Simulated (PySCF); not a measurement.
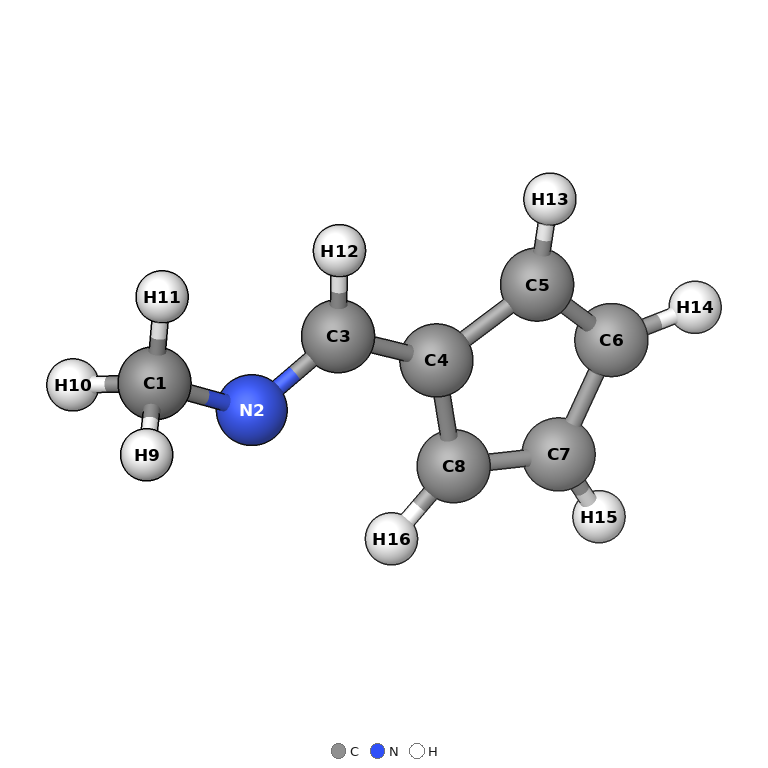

The species is neutral and a spin doublet. The computed structure is the end point of a GFN2-xTB optimisation. No frequency run is at hand to confirm it as a minimum. Level of theory: UKS B3LYP, pcH-1 on C H N, non-relativistic (PySCF 2.14.0). Fermi-contact and spin-dipolar terms alone, no spin-orbit part.

Question: Which nucleus has the largest dipolar (anisotropic) hyperfine coupling?

Answer: 13C at C4: principal values −40.1, −39.5, 79.6 MHz.

List the isotropic and dipolar parts for the nuclei with the largest dipolar parts, one of each equivalent set.

```json
{"atom": "C4", "isotope": "13C", "a_iso (MHz)": "41.9", "dipolar part (MHz)": "−40.1, −39.5, 79.6"}
{"atom": "C6", "isotope": "13C", "a_iso (MHz)": "25.7", "dipolar part (MHz)": "−29.8, −28.0, 57.8"}
{"atom": "N2", "isotope": "14N", "a_iso (MHz)": "13.3", "dipolar part (MHz)": "−15.8, −15.4, 31.2"}
{"atom": "C7", "isotope": "13C", "a_iso (MHz)": "1.4", "dipolar part (MHz)": "−12.4, −11.5, 23.9"}
{"atom": "C3", "isotope": "13C", "a_iso (MHz)": "−35.5", "dipolar part (MHz)": "−22.8, 9.1, 13.8"}
{"atom": "C5", "isotope": "13C", "a_iso (MHz)": "−30.3", "dipolar part (MHz)": "−18.9, 9.3, 9.6"}
{"atom": "H14", "isotope": "1H", "a_iso (MHz)": "−24.7", "dipolar part (MHz)": "−14.8, −1.3, 16.1"}
{"atom": "H15", "isotope": "1H", "a_iso (MHz)": "−11.1", "dipolar part (MHz)": "−7.2, −2.2, 9.3"}
```

Timing: the PySCF run behind this (16 atoms in its input) took 84 s on one thread of Intel Xeon Platinum 8259CL, with a peak memory of 1 GiB. The host was shared with other jobs.
